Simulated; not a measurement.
## Run report: AlGa2P3, geometry relaxation (part 1 of 2)

System: AlGa2P3 (P1, 6 atoms in the cell).
Method: DFT, PBEsol, plane waves, PAW, no spin polarisation.

The structure was built on a prototype by a generator; it need not be a known phase. Figures and captions count atoms from 1; the log counts them from 0 in places.

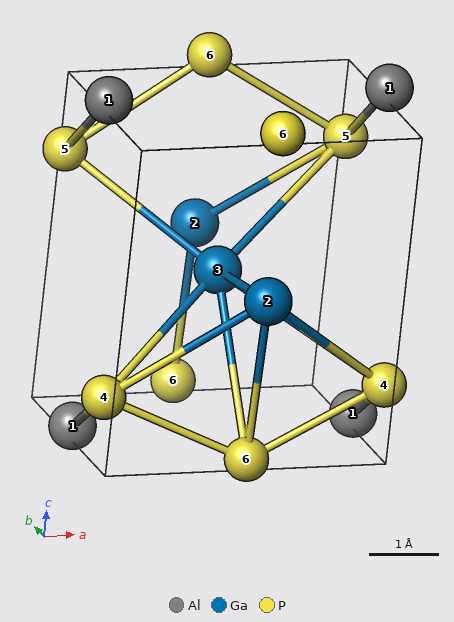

The structure as given in the input (ball-and-stick view of the cell of the calculation, set on other vectors, seen slightly off an axis; atoms are numbered from 1 in the order of the input). An atom can appear more than once, as a periodic image.

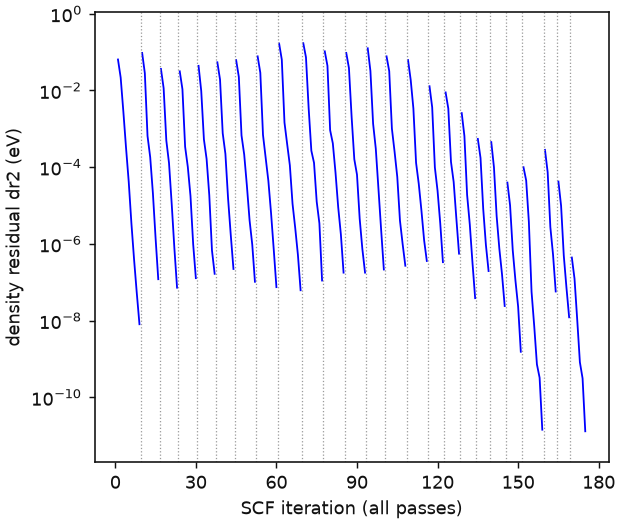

Convergence of the self-consistent field: density residual dr2 against the SCF iteration. The dotted lines part the SCF passes of the relaxation: geometry steps, rejected trials and re-solves on a re-selected basis. The 25 passes take 5 to 9 iterations each, 175 in all.

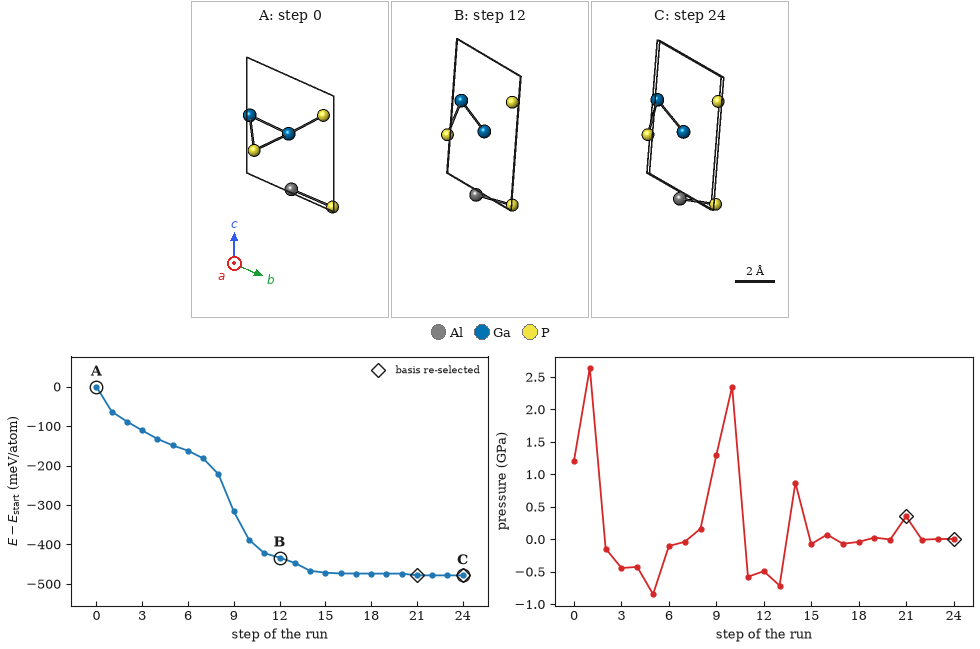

Frames of the relaxation (ball-and-stick view of the cell of the calculation, set on other vectors, along the a axis) above the curves, on which the letters mark them (the first geometry is step 0 here and step 1 in the log).

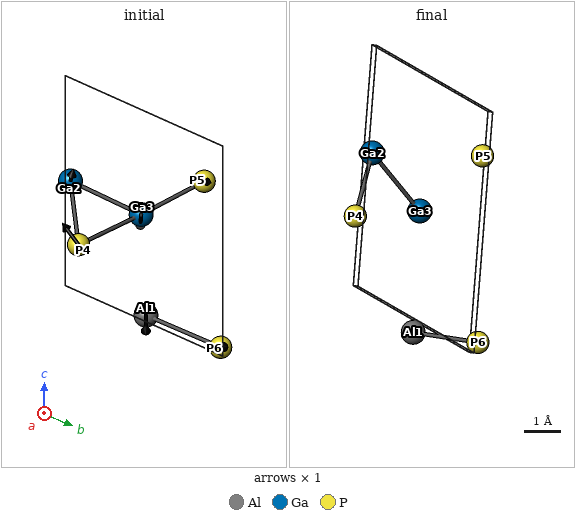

Before (left) and after (right) the relaxation, at one scale (ball-and-stick view of the cell of the calculation, set on other vectors, along the a axis). The black arrows give the displacements (without the part carried along by the change of the cell), at true length. Over 22 geometry steps the energy falls by 478 meV per atom. The largest force component goes from 2.9 to 0.0053 eV/Å. Pressure: 1.21 GPa at the start and 0.01 GPa at the end. The basis was re-selected once at an unchanged geometry, which shifts the energy a little without any move. The largest moves relative to the cell, 1.16 Å, are those of Al1 and Ga3. By element the largest moves are Al 1.16 Å, Ga 1.16 Å, P 0.85 Å. Cell: a 4.168 → 4.436 Å (+6.4 %), b 4.912 → 3.813 Å (−22.4 %), c 5.979 → 6.879 Å (+15.1 %), α 114.1° → 115.5°, β 90.2° → 90.5°, γ 90.4° → 86.7°. Volume −6.1 %. Among the contacts that change: Ga3–P4 4.413 → 2.730 Å, Al1–P4 2.781 → 4.062 Å, P4–P6 2.352 → 3.439 Å, Ga3–P5 2.962 → 4.004 Å. Bonds break: P4–P5 (2.35 → 3.25 Å), P4–P6 (2.35 → 3.44 Å). Among the angles that change: P4–Al1–P5 174.2° → 99.0°, Ga3–Ga2–Ga3 167.8° → 94.6°, Al1–P4–Ga2 87.3° → 153.8°. The space group stays P1 (No. 1). The energy change given includes the shifts at the re-selections in mid-walk, which come without any move. A last SCF at the same geometry on a re-selected plane-wave basis shifts the energy by next to nothing (0.0 meV per atom). (Atoms are counted from 1 in the order of the input.)

The input that produced these results follows, with the program's output.

## Input
```yaml
crystal:
  lattice:
    - [2.463103605, -5.4601775203, 0.0285860374]
    - [2.4491390888, 5.453921985, -0.0104087149]
    - [0.0155010948, -0.0148962588, 4.1679182848]
  atoms:
    - { symbol: Al, position: [0.5123665913, 0.4816990069, -0.0136303452] }
    - { symbol: Ga, position: [0.0329546566, 0.5238088386, 0.4762524187] }
    - { symbol: Ga, position: [0.4818619332, -0.0182159512, 0.5378606028] }
    - { symbol: P, position: [0.0839570508, 0.8611649553, 0.0123316687] }
    - { symbol: P, position: [0.8820925885, 0.0889967337, 0.0154100772] }
    - { symbol: P, position: [-0.0131980829, -0.0503748664, 0.5047380597] }
kpoints:
  mp_grid: { grid: [4, 4, 4] }
hamiltonian:
  xc: pbesol
scf:
  occupations: { method: fermi_dirac, width: 0.05 }
relax:
  f_tol: 0.01
  cell: {}
  max_steps: 120
```

Command:
```bash
dft run input.yaml --threads 2 --pin off --max-ram 2211MiB --backend cpu --events-out ev --progress --plain --runs-dir out
```

## The program's output
```
Engine: dft, aarch64-unknown-linux-gnu
Pseudopotentials: kind: paw
Pseudopotential: Al, paw, valence charge 3, recommended cutoff 420 eV (normal), Al.paw
Pseudopotential: Ga, paw, valence charge 13, recommended cutoff 420 eV (normal), Ga.paw
Pseudopotential: P, paw, valence charge 5, recommended cutoff 420 eV (normal), P.paw
Functional definition: PBEsol
  exchange = pbesol_x
  correlation = pbesol_c
Crystal: 6 atoms, lattice volume = 111.724 Å³
Basis set: ecut = 420 eV, 2167 PW (Γ), exchange–correlation on 90×80×60 points (8 copies of the dense FFT grid, shifted against one another)
Bands: 28, of which v1, the nominal top of the filled ones, is band 22 counted from 1 (21 counted from 0)
Symmetry: 1 space group operations
Space group: P1 (ITA 1), of the structure as read, at distance tolerance 4.8e-5 Å
k-points: 36 of 64 (time reversal used)
Non-local potential: Al, projectors of the file, l = 0: 2, l = 1: 2, l = 2: 1
Non-local potential: Ga, projectors of the file, l = 0: 2, l = 1: 2, l = 2: 3, l = 3: 1
Non-local potential: P, projectors of the file, l = 0: 2, l = 1: 2, l = 2: 2
PAW form: soft (Blöchl's): semilocal exchange-correlation on the pseudo side does not see the compensation charge
PAW frozen core: Al, regenerated for the run's functional, and the local potential with it (the file was generated under x = pbe(κ = 0.804, μ = 0.2195149727645171), c = pbe(β = 0.06672455060314922))
PAW frozen core: Ga, regenerated for the run's functional, and the local potential with it (the file was generated under x = pbe(κ = 0.804, μ = 0.2195149727645171), c = pbe(β = 0.06672455060314922))
PAW frozen core: P, regenerated for the run's functional, and the local potential with it (the file was generated under x = pbe(κ = 0.804, μ = 0.2195149727645171), c = pbe(β = 0.06672455060314922))
PAW one-centre angular grid: Al, 110 points (default); XC on 64 Gauss nodes
PAW one-centre angular grid: Ga, 590 points (default); XC on 64 Gauss nodes
PAW one-centre angular grid: P, 110 points (default); XC on 64 Gauss nodes
Initial density: superposition of atomic densities (neutral atoms: chi_scale 0, normalization atom), corrected by the library's trained network
Initial wavefunctions: pseudopotential atomic-orbital guess
Functional: x = pbesol(κ = 0.804, μ = 0.12345679012345678), c = pbesol(β = 0.046)
SCF iter   1: F=—  HF=-10228.892058 eV  |F-HF|=—  |Δ(HF+E_count)|=         —  Δρ=4.98e-3  dr2=6.43e-2  ethr=1.77e-3  ⟨swp⟩=8.1  Hψ=5162  notcnv=0
preconditioner: auto → Kerker (q_TF=auto, 2.336 Å⁻¹)  [metal: Δε(μ)=0.018 eV  Ē_g=12.042 eV  σ=0.050 eV  W_gap=0.09  n_scr=26 (ndim 8)  ℏωp=23.3 eV  f_vac=0.000  D(μ)=2.32/eV (n_scr^D=12)]
SCF iter   2: F=—  HF=-10228.880137 eV  |F-HF|=—  |Δ(HF+E_count)|=   1.19e-2  Δρ=2.82e-3  dr2=2.18e-2  ethr=1.46e-4  ⟨swp⟩=2.2  Hψ=1693  notcnv=0  defer=4
SCF iter   3: F=—  HF=-10228.875959 eV  |F-HF|=—  |Δ(HF+E_count)|=   4.18e-3  Δρ=1.32e-3  dr2=2.83e-3  ethr=4.96e-5  ⟨swp⟩=2.0  Hψ=1828  notcnv=0  defer=4
SCF iter   4: F=—  HF=-10228.874485 eV  |F-HF|=—  |Δ(HF+E_count)|=   1.47e-3  Δρ=3.99e-4  dr2=3.19e-4  ethr=6.43e-6  ⟨swp⟩=2.0  Hψ=1796  notcnv=0  defer=4
SCF iter   5: F=—  HF=-10228.874404 eV  |F-HF|=—  |Δ(HF+E_count)|=   8.06e-5  Δρ=1.15e-4  dr2=4.19e-5  ethr=7.26e-7  ⟨swp⟩=3.0  Hψ=1877  notcnv=0  defer=4
SCF iter   6: F=—  HF=-10228.874390 eV  |F-HF|=—  |Δ(HF+E_count)|=   1.40e-5  Δρ=4.00e-5  dr2=3.44e-6  ethr=9.52e-8  ⟨swp⟩=2.0  Hψ=1219  notcnv=0  defer=5
SCF iter   7: F=—  HF=-10228.874390 eV  |F-HF|=—  |Δ(HF+E_count)|=   3.62e-7  Δρ=1.27e-5  dr2=3.87e-7  ethr=7.82e-9  ⟨swp⟩=2.7  Hψ=1584  notcnv=0  defer=5
SCF iter   8: F=—  HF=-10228.874390 eV  |F-HF|=—  |Δ(HF+E_count)|=   2.06e-9  Δρ=7.93e-6  dr2=5.24e-8  ethr=2.27e-10  ⟨swp⟩=5.0  Hψ=3752  notcnv=0
SCF iter   9: F=-10228.874390 eV  HF=-10228.874390 eV  |F-HF|=8.96e-9  |Δ(HF+E_count)|=   5.84e-8  Δρ=2.69e-6  dr2=8.04e-9  ethr=1.19e-10  ⟨swp⟩=4.1  Hψ=3548  notcnv=0
SCF 1 converged in 9 iterations: F = -10228.874390 eV  dr2 = 8.04e-9
  greatest PAW one-centre occupation: 0.995 electrons in one spin orbital (limit 2), on the Ga atom at site 2 (counted from 0), in its partial waves of l = 2
relax step   1: F+E_penalty+E_count = -10228.87438989 eV  Δ(F+E_penalty+E_count) = +0.000e0 eV  max|allowed force component| = 2.923e0 eV/Å  Δτ_max = 0.0000 Å  P = +1.211 GPa  Ω = 111.724 Å³  (9 SCF iters, dr2 threshold 1.00e-7 eV, accepted)
Crystal: 6 atoms, lattice volume = 106.454 Å³
Basis set: ecut = 420 eV, 2057 PW (Γ), exchange–correlation on 90×80×60 points (8 copies of the dense FFT grid, shifted against one another)
Initial density: handed on by an earlier stage of this run
Initial wavefunctions: those handed on with the density
iter 1 solved again at ethr=2.12e-4 eV; its pass at ethr=3.10e-3 eV (dr2=9.31e-2 eV) is discarded
SCF iter   1: F=—  HF=-10229.275248 eV  |F-HF|=—  |Δ(HF+E_count)|=         —  Δρ=7.89e-3  dr2=9.54e-2  ethr=2.12e-4  ⟨swp⟩=1.9  Hψ=6134  notcnv=0
preconditioner: auto → Kerker (q_TF=auto, 2.355 Å⁻¹)  [metal: Δε(μ)=0.081 eV  Ē_g=12.243 eV  σ=0.050 eV  W_gap=0.38  n_scr=26 (ndim 8)  ℏωp=23.9 eV  f_vac=0.000  D(μ)=2.24/eV (n_scr^D=12)]
SCF iter   2: F=—  HF=-10229.258848 eV  |F-HF|=—  |Δ(HF+E_count)|=   1.64e-2  Δρ=4.21e-3  dr2=2.83e-2  ethr=2.12e-4  ⟨swp⟩=2.0  Hψ=1202  notcnv=0
SCF iter   3: F=—  HF=-10229.252572 eV  |F-HF|=—  |Δ(HF+E_count)|=   6.28e-3  Δρ=7.67e-4  dr2=6.52e-4  ethr=6.43e-5  ⟨swp⟩=3.1  Hψ=2028  notcnv=0
SCF iter   4: F=—  HF=-10229.252466 eV  |F-HF|=—  |Δ(HF+E_count)|=   1.06e-4  Δρ=4.63e-4  dr2=1.82e-4  ethr=1.48e-6  ⟨swp⟩=2.0  Hψ=1792  notcnv=0
SCF iter   5: F=—  HF=-10229.252299 eV  |F-HF|=—  |Δ(HF+E_count)|=   1.66e-4  Δρ=1.25e-4  dr2=2.11e-5  ethr=4.13e-7  ⟨swp⟩=2.0  Hψ=1746  notcnv=0
SCF iter   6: F=—  HF=-10229.252297 eV  |F-HF|=—  |Δ(HF+E_count)|=   2.32e-6  Δρ=3.04e-5  dr2=1.42e-6  ethr=4.79e-8  ⟨swp⟩=3.0  Hψ=1845  notcnv=0
SCF iter   7: F=-10229.252297 eV  HF=-10229.252297 eV  |F-HF|=8.76e-8  |Δ(HF+E_count)|=   1.23e-7  Δρ=7.52e-6  dr2=1.20e-7  ethr=1.36e-9  ⟨swp⟩=5.0  Hψ=3925  notcnv=0
SCF 2 converged in 7 iterations: F = -10229.252297 eV  dr2 = 1.20e-7
relax step   2: F+E_penalty+E_count = -10229.25229693 eV  Δ(F+E_penalty+E_count) = -3.779e-1 eV  max|allowed force component| = 4.025e-1 eV/Å  Δτ_max = 0.1310 Å  P = +2.641 GPa  Ω = 106.454 Å³  energy of the carried Pulay correction = +1.242e-3 eV  (7 SCF iters, dr2 threshold 6.00e-7 eV, accepted)
[... from here on the SCF iterations and repeated set-up lines of each step are left out, up to the last step ...]
SCF 3 converged in 7 iterations: F = -10229.404010 eV  dr2 = 7.22e-8
relax step   3: F+E_penalty+E_count = -10229.40400989 eV  Δ(F+E_penalty+E_count) = -1.517e-1 eV  max|allowed force component| = 2.975e-1 eV/Å  Δτ_max = 0.1742 Å  P = -0.143 GPa  Ω = 110.393 Å³  energy of the carried Pulay correction = +3.079e-4 eV  (7 SCF iters, dr2 threshold 6.00e-7 eV, accepted)
SCF 4 converged in 7 iterations: F = -10229.539477 eV  dr2 = 1.28e-7
relax step   4: F+E_penalty+E_count = -10229.53947689 eV  Δ(F+E_penalty+E_count) = -1.355e-1 eV  max|allowed force component| = 3.319e-1 eV/Å  Δτ_max = 0.1975 Å  P = -0.442 GPa  Ω = 110.598 Å³  energy of the carried Pulay correction = +2.603e-4 eV  (7 SCF iters, dr2 threshold 6.00e-7 eV, accepted)
SCF 5 converged in 7 iterations: F = -10229.668178 eV  dr2 = 1.66e-7
relax step   5: F+E_penalty+E_count = -10229.66817760 eV  Δ(F+E_penalty+E_count) = -1.287e-1 eV  max|allowed force component| = 2.418e-1 eV/Å  Δτ_max = 0.1984 Å  P = -0.426 GPa  Ω = 110.442 Å³  energy of the carried Pulay correction = +2.967e-4 eV  (7 SCF iters, dr2 threshold 6.00e-7 eV, accepted)
SCF 6 converged in 7 iterations: F = -10229.767250 eV  dr2 = 2.22e-7
relax step   6: F+E_penalty+E_count = -10229.76724958 eV  Δ(F+E_penalty+E_count) = -9.907e-2 eV  max|allowed force component| = 2.417e-1 eV/Å  Δτ_max = 0.2000 Å  P = -0.847 GPa  Ω = 110.284 Å³  energy of the carried Pulay correction = +3.334e-4 eV  (7 SCF iters, dr2 threshold 6.00e-7 eV, accepted)
SCF 7 converged in 8 iterations: F = -10229.847557 eV  dr2 = 1.03e-7
relax step   7: F+E_penalty+E_count = -10229.84755706 eV  Δ(F+E_penalty+E_count) = -8.031e-2 eV  max|allowed force component| = 4.050e-1 eV/Å  Δτ_max = 0.1942 Å  P = -0.104 GPa  Ω = 108.482 Å³  energy of the carried Pulay correction = +7.568e-4 eV  (8 SCF iters, dr2 threshold 6.00e-7 eV, accepted)
SCF 8 converged in 8 iterations: F = -10229.965325 eV  dr2 = 7.45e-8
relax step   8: F+E_penalty+E_count = -10229.96532549 eV  Δ(F+E_penalty+E_count) = -1.178e-1 eV  max|allowed force component| = 5.707e-1 eV/Å  Δτ_max = 0.1938 Å  P = -0.039 GPa  Ω = 107.681 Å³  energy of the carried Pulay correction = +9.474e-4 eV  (8 SCF iters, dr2 threshold 6.00e-7 eV, accepted)
SCF 9 converged in 9 iterations: F = -10230.205980 eV  dr2 = 6.19e-8
relax step   9: F+E_penalty+E_count = -10230.20598013 eV  Δ(F+E_penalty+E_count) = -2.407e-1 eV  max|allowed force component| = 8.936e-1 eV/Å  Δτ_max = 0.1955 Å  P = +0.163 GPa  Ω = 106.531 Å³  energy of the carried Pulay correction = +1.223e-3 eV  (9 SCF iters, dr2 threshold 6.00e-7 eV, accepted)
SCF 10 converged in 8 iterations: F = -10230.770078 eV  dr2 = 1.11e-7
relax step  10: F+E_penalty+E_count = -10230.77007775 eV  Δ(F+E_penalty+E_count) = -5.641e-1 eV  max|allowed force component| = 9.259e-1 eV/Å  Δτ_max = 0.1570 Å  P = +1.296 GPa  Ω = 105.032 Å³  energy of the carried Pulay correction = +1.587e-3 eV  (8 SCF iters, dr2 threshold 6.00e-7 eV, accepted)
SCF 11 converged in 8 iterations: F = -10231.202324 eV  dr2 = 1.78e-7
relax step  11: F+E_penalty+E_count = -10231.20232390 eV  Δ(F+E_penalty+E_count) = -4.322e-1 eV  max|allowed force component| = 1.053e0 eV/Å  Δτ_max = 0.1886 Å  P = +2.350 GPa  Ω = 104.519 Å³  energy of the carried Pulay correction = +1.713e-3 eV  (8 SCF iters, dr2 threshold 6.00e-7 eV, accepted)
SCF 12 converged in 8 iterations: F = -10231.406269 eV  dr2 = 1.78e-7
relax step  12: F+E_penalty+E_count = -10231.40626924 eV  Δ(F+E_penalty+E_count) = -2.039e-1 eV  max|allowed force component| = 9.770e-1 eV/Å  Δτ_max = 0.1987 Å  P = -0.577 GPa  Ω = 107.241 Å³  energy of the carried Pulay correction = +1.053e-3 eV  (8 SCF iters, dr2 threshold 6.00e-7 eV, accepted)
SCF 13 converged in 7 iterations: F = -10231.473381 eV  dr2 = 2.15e-7
relax step  13: F+E_penalty+E_count = -10231.47338127 eV  Δ(F+E_penalty+E_count) = -6.711e-2 eV  max|allowed force component| = 8.088e-1 eV/Å  Δτ_max = 0.1960 Å  P = -0.492 GPa  Ω = 105.256 Å³  energy of the carried Pulay correction = +1.533e-3 eV  (7 SCF iters, dr2 threshold 6.00e-7 eV, accepted)
SCF 14 converged in 8 iterations: F = -10231.554339 eV  dr2 = 2.69e-7
relax step  14: F+E_penalty+E_count = -10231.55433902 eV  Δ(F+E_penalty+E_count) = -8.096e-2 eV  max|allowed force component| = 5.159e-1 eV/Å  Δτ_max = 0.1841 Å  P = -0.712 GPa  Ω = 105.420 Å³  energy of the carried Pulay correction = +1.493e-3 eV  (8 SCF iters, dr2 threshold 6.00e-7 eV, accepted)
SCF 15 converged in 8 iterations: F = -10231.673972 eV  dr2 = 3.59e-7
relax step  15: F+E_penalty+E_count = -10231.67397228 eV  Δ(F+E_penalty+E_count) = -1.196e-1 eV  max|allowed force component| = 2.609e-1 eV/Å  Δτ_max = 0.2000 Å  P = +0.870 GPa  Ω = 103.484 Å³  energy of the carried Pulay correction = +1.969e-3 eV  (8 SCF iters, dr2 threshold 6.00e-7 eV, accepted)
SCF 16 converged in 6 iterations: F = -10231.703365 eV  dr2 = 3.34e-7
relax step  16: F+E_penalty+E_count = -10231.70336492 eV  Δ(F+E_penalty+E_count) = -2.939e-2 eV  max|allowed force component| = 1.450e-1 eV/Å  Δτ_max = 0.1259 Å  P = -0.075 GPa  Ω = 104.655 Å³  energy of the carried Pulay correction = +1.680e-3 eV  (6 SCF iters, dr2 threshold 6.00e-7 eV, accepted)
SCF 17 converged in 6 iterations: F = -10231.715205 eV  dr2 = 5.56e-7
```

Time and hardware: the PBEsol relaxation behind this (6 atoms in its input) needed 3.2 min (wall time) on 2 threads of Arm Neoverse V1, with a peak memory of 0.42 GiB. The host was shared with other jobs. The program was a development build.
